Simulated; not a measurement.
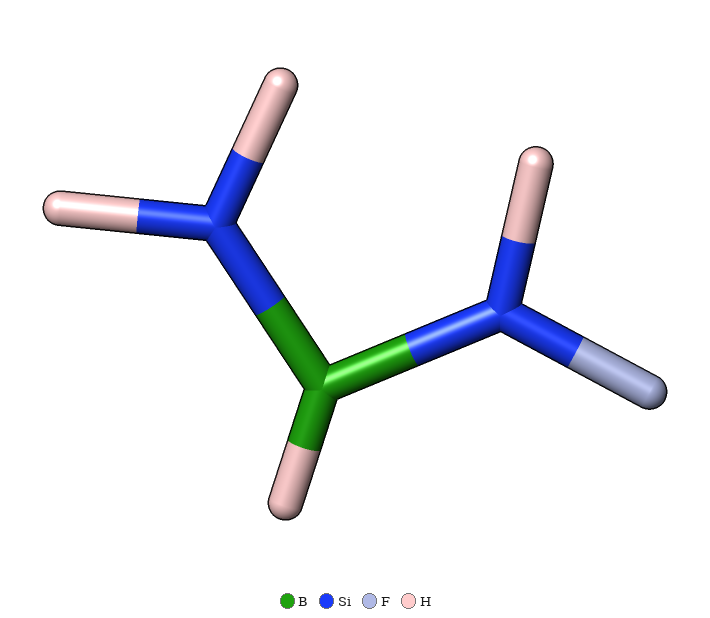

The geometry was computed by an optimisation with PBE0-D4/def2-TZVP. No frequency run is at hand to confirm it as a minimum. Method: RKS PBE0-D4/def2-TZVPP.

**What is the dispersion correction?**

−15.3 kJ/mol.

**Estimate the HOMO–LUMO gap.**

4.09 eV.

**Give the HOMO energy (Kohn–Sham orbital) at this level.**

−6.58 eV.

Cost: the PBE0-D4/def2-TZVPP run behind this (8 atoms in its input) took 3.1 s (wall time) on 2 threads of Arm Neoverse V2. The host was shared with other jobs. The program was a development build.
